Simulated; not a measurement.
**Single-point calculation of TlSnF$_{3}$**

System: TlSnF$_{3}$ (Pm-3m, 5 atoms in the cell).
Method: DFT, PBE, plane waves, PAW, no spin polarisation.

The structure was built on a prototype by a generator; it need not be a known phase. The geometry comes from this level: r2SCAN (a point of a series of volumes). It belongs to a series of runs on one base structure; here: volume -4%.

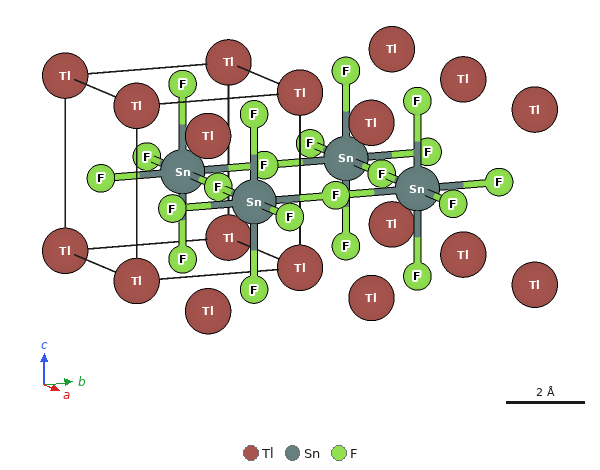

Fig. 1: The structure (ball-and-stick view of the cell of the calculation, repeated 2 × 2 × 1, seen slightly off an axis). An atom can appear more than once, as a periodic image.

### Input file
```yaml
crystal:
  lattice:
    - [4.5884229082, 0.0, 0.0]
    - [0.0, 4.5884229082, 0.0]
    - [0.0, 0.0, 4.5884229082]
  atoms:
    - { symbol: Tl, position: [0.0, 0.0, 0.0] }
    - { symbol: Sn, position: [0.5, 0.5, 0.5] }
    - { symbol: F, position: [0.5, 0.5, 0.0] }
    - { symbol: F, position: [0.5, 0.0, 0.5] }
    - { symbol: F, position: [0.0, 0.5, 0.5] }
kpoints:
  mp_grid: { grid: [2, 2, 2] }
hamiltonian:
  xc: pbe
scf:
  occupations: { method: fermi_dirac, width: 0.02 }
  n_extra_bands: 5
output:
  forces: true
  stress: true
  eigenvalues: true
basis:
  ecutwfc: 260
```

Machine: 2 threads of Arm Neoverse V1, 24 GiB of memory available, shared host.

Launch command:
```bash
dft run input.yaml --threads 2 --pin off --max-ram 3686MiB --backend cpu --events-out ev --progress --plain --runs-dir out
```

### Output
```
Warning: basis.ecutwfc = 260 eV is below the records' recommended 420 eV, and the density's cutoff is lower with it unless basis.ecutrho_ratio is high enough to keep the records' density cutoff: compare with a run at a higher cutoff
scf.n_extra_bands = 5 over 24 filled bands (N_el = 48.0): the run solves 29 bands
Engine: dft, aarch64-unknown-linux-gnu
Pseudopotentials: kind: paw
Pseudopotential: Tl, paw, valence charge 13, recommended cutoff 420 eV (normal), Tl.paw
Pseudopotential: Sn, paw, valence charge 14, recommended cutoff 420 eV (normal), Sn.paw
Pseudopotential: F, paw, valence charge 7, recommended cutoff 420 eV (normal), F.paw
Functional definition: PBE
  parameter kappa = 0.804
  parameter beta = 0.06672455060314922
  exchange = pbe_x(kappa = kappa, mu = beta*pi^2/3)
  correlation = pbe_c(beta = beta)
Crystal: 5 atoms, lattice volume = 96.603 Å³
Basis set: ecut = 260 eV, 925 PW (Γ), exchange–correlation on 50×50×50 points (8 copies of the dense FFT grid, shifted against one another)
Bands: 29, of which v1, the nominal top of the filled ones, is band 24 counted from 1 (23 counted from 0)
Symmetry: 48 space group operations
Space group: Pm-3m (ITA 221), of the structure as read, at distance tolerance 4.6e-5 Å
k-points: 4 of 8
Non-local potential: Tl, projectors of the file, l = 0: 2, l = 1: 2, l = 2: 2, l = 3: 1
Non-local potential: Sn, projectors of the file, l = 0: 2, l = 1: 2, l = 2: 2, l = 3: 2
Non-local potential: F, projectors of the file, l = 0: 2, l = 1: 2, l = 2: 1
PAW form: soft (Blöchl's): semilocal exchange-correlation on the pseudo side does not see the compensation charge
PAW one-centre angular grid: Tl, 590 points (default); XC on 64 Gauss nodes
PAW one-centre angular grid: Sn, 590 points (default); XC on 64 Gauss nodes
PAW one-centre angular grid: F, 110 points (default); XC on 64 Gauss nodes
Initial density: superposition of atomic densities (neutral atoms: chi_scale 0, normalization atom), corrected by the library's trained network
Initial wavefunctions: pseudopotential atomic-orbital guess
Functional: x = pbe(κ = 0.804, μ = 0.2195149727645171), c = pbe(β = 0.06672455060314922)
SCF iter   1: F=—  HF=-19886.885023 eV  |F-HF|=—  |Δ(HF+E_count)|=         —  Δρ=5.46e-2  dr2=7.24e-1  ethr=1.77e-3  ⟨swp⟩=6.5  Hψ=449  notcnv=0
preconditioner: auto → LDOS  [insulator: Δε(μ)=0.099 eV  Ē_g=15.799 eV  σ=0.020 eV  W_gap=0.78  n_scr=26 (ndim 8)  ℏωp=26.2 eV  f_vac=0.039  D(μ)=4.11/eV (n_scr^D=32)  ε∞_Penn≈3.7  β→1.0]
SCF iter   2: F=—  HF=-19886.732336 eV  |F-HF|=—  |Δ(HF+E_count)|=   1.53e-1  Δρ=1.69e-2  dr2=1.32e-1  ethr=1.51e-3  ⟨swp⟩=2.0  Hψ=263  notcnv=0  defer=1
preconditioner: auto → Resta (q_TF=auto, 2.428 Å⁻¹)  ε∞=3.6  [insulator: Δε(μ)=0.377 eV  Ē_g=16.132 eV  σ=0.020 eV  W_gap=1.00  n_scr=26 (ndim 8)  ℏωp=26.2 eV  f_vac=0.083  D(μ)=0.00/eV (n_scr^D=0)  ε∞_Penn≈3.6  β→0.5]
SCF iter   3: F=—  HF=-19886.690289 eV  |F-HF|=—  |Δ(HF+E_count)|=   4.20e-2  Δρ=3.54e-3  dr2=4.80e-3  ethr=2.75e-4  ⟨swp⟩=2.0  Hψ=226  notcnv=0  defer=1
SCF iter   4: F=—  HF=-19886.693184 eV  |F-HF|=—  |Δ(HF+E_count)|=   2.90e-3  Δρ=1.02e-3  dr2=7.74e-4  ethr=1.00e-5  ⟨swp⟩=2.0  Hψ=177  notcnv=0  defer=1
SCF iter   5: F=—  HF=-19886.693000 eV  |F-HF|=—  |Δ(HF+E_count)|=   1.83e-4  Δρ=2.43e-4  dr2=3.38e-5  ethr=1.61e-6  ⟨swp⟩=2.0  Hψ=207  notcnv=0  defer=1
SCF iter   6: F=—  HF=-19886.694396 eV  |F-HF|=—  |Δ(HF+E_count)|=   1.40e-3  Δρ=7.66e-5  dr2=3.28e-6  ethr=7.05e-8  ⟨swp⟩=2.0  Hψ=211  notcnv=0  defer=1
SCF iter   7: F=—  HF=-19886.694396 eV  |F-HF|=—  |Δ(HF+E_count)|=   3.69e-8  Δρ=1.10e-5  dr2=1.01e-7  ethr=6.83e-9  ⟨swp⟩=2.0  Hψ=166  notcnv=0  defer=1
SCF iter   8: F=-19886.694397 eV  HF=-19886.694397 eV  |F-HF|=5.26e-9  |Δ(HF+E_count)|=   1.31e-7  Δρ=1.79e-6  dr2=3.87e-9  ethr=2.08e-10  ⟨swp⟩=5.0  Hψ=403  notcnv=0
SCF 1 converged in 8 iterations: F = -19886.694397 eV  dr2 = 3.87e-9
  greatest PAW one-centre occupation: 1.001 electrons in one spin orbital (limit 2), on the Sn atom at site 1 (counted from 0), in its partial waves of l = 2
SCF converged after 8 iterations
Free energy (F): -19886.694397 eV
Harris-Foulkes:  -19886.694397 eV  (|F-HF|=5.26e-9)
Internal energy: -19886.694048 eV  (E = F + TS)
E sigma→0 (E₀):  -19886.694222 eV
Entropy (-TS):   -0.000348 eV (-0.070 meV/atom)
Fermi energy:    8.191597 eV
--- Per-component energies (eV) ---
  E_band       = -253.200530
  E_kinetic    = 1177.392816
  E_local      = -3846.784578  (includes V_loc(G=0)·N_el)
  E_nonlocal   = 469.864605
  E_hartree    = 1653.908597
  E_xc         = -866.108352
  E_vxc        = -560.951735  (∫ρ·V_xc dr)
  E_paw        = -14881.180367  (= ΣΔE_a)
  E_vpaw       = -800.567359  (= ΣTr[D̂ρ^β])
  E_aug_tail   = 0.029842  (compensation charges beyond the density's cutoff)
  E_ewald      = -3593.816610
  E_smearing   = -0.000348  (= −TS)
  E_closure    = -0.000000  (closes the sum)
  Σ components = -19886.694397   (vs F -19886.694397, Δ=0.00e0)
--- Forces (eV/Å), atoms counted from 1 ---
  atom   1  Tl    -0.00000000     0.00000000     0.00000000
  atom   2  Sn     0.00000000    -0.00000000    -0.00000000
  atom   3  F     -0.00000000     0.00000000    -0.00000000
  atom   4  F     -0.00000000    -0.00000000     0.00000000
  atom   5  F     -0.00000000    -0.00000000    -0.00000000
  max |Σ_I F_I| component: 4.81e-25 eV/Å
--- Stress (GPa, compression-positive) ---
        5.976044       0.000000       0.000000
        0.000000       5.976044       0.000000
        0.000000       0.000000       5.976044
  P = ⅓ Tr σ = 5.9760 GPa (59.760 kbar)
--- Band table (eV) ---
  k-point 0: bands = ["-17.1132", "-17.0453", "-17.0453", "-14.3627", "-14.3627", "-14.3627", "-13.9548", "-13.9548", "-5.0824", "-5.0824", "-5.0721", "-5.0721", "-5.0721", "0.2864", "0.2864", "0.2864", "0.5989", "2.0587", "2.0587", "2.0587", "2.3312", "2.3312", "2.3312", "3.0966", "10.7099", "10.7099", "10.7099", "14.3509", "14.3509"]
  k-point 1: bands = ["-17.0794", "-17.0461", "-16.8588", "-14.3611", "-14.3551", "-14.3551", "-14.2738", "-13.9502", "-5.0960", "-5.0808", "-5.0808", "-5.0702", "-5.0680", "-0.5115", "0.1474", "0.5029", "0.5029", "2.0962", "2.0962", "2.2315", "2.2876", "2.2876", "3.1527", "5.2041", "8.8134", "10.6802", "10.6802", "11.1531", "12.9020"]
  k-point 2: bands = ["-17.0487", "-16.8469", "-16.8469", "-14.3968", "-14.3559", "-14.3506", "-14.3506", "-14.1065", "-5.0697", "-5.0697", "-5.0682", "-5.0663", "-5.0371", "-1.5592", "0.3041", "0.6787", "1.8413", "1.8413", "2.0802", "2.2975", "2.2975", "2.7222", "3.0805", "6.8372", "8.3341", "8.3341", "10.5535", "12.2590", "12.2590"]
  k-point 3: bands = ["-16.8560", "-16.8560", "-16.8560", "-14.3993", "-14.3993", "-14.3606", "-14.3606", "-14.3606", "-5.0675", "-5.0675", "-5.0675", "-5.0406", "-5.0406", "-2.4446", "1.3670", "1.3670", "1.3670", "1.6199", "2.0295", "2.0295", "2.6593", "2.6593", "2.6593", "8.0850", "9.7674", "9.7674", "9.7674", "9.8464", "9.8464"]
```

### Results in brief

```json
{"quantity": "outcome", "value": "converged"}
{"quantity": "space group (tolerance 0.01 Å)", "value": "Pm-3m (221)"}
{"quantity": "electrons treated", "value": "48"}
{"quantity": "free energy", "value": "−19886.6944 eV"}
{"quantity": "Fermi energy", "value": "8.192 eV"}
{"quantity": "band gap", "value": "0.25 eV"}
{"quantity": "pressure", "value": "5.98 GPa"}
{"quantity": "largest force (length of the vector)", "value": "under 0.001 eV/Å"}
{"quantity": "wall time", "value": "0.54 s (CPU time 0.92 s)"}
{"quantity": "peak memory", "value": "0.28 GiB"}
```

The program warns: the cutoff is below the recommended one. Spin–orbit coupling is left out, which matters for Tl. The k-point mesh is coarse for a cell of this size, so the results may not be converged.
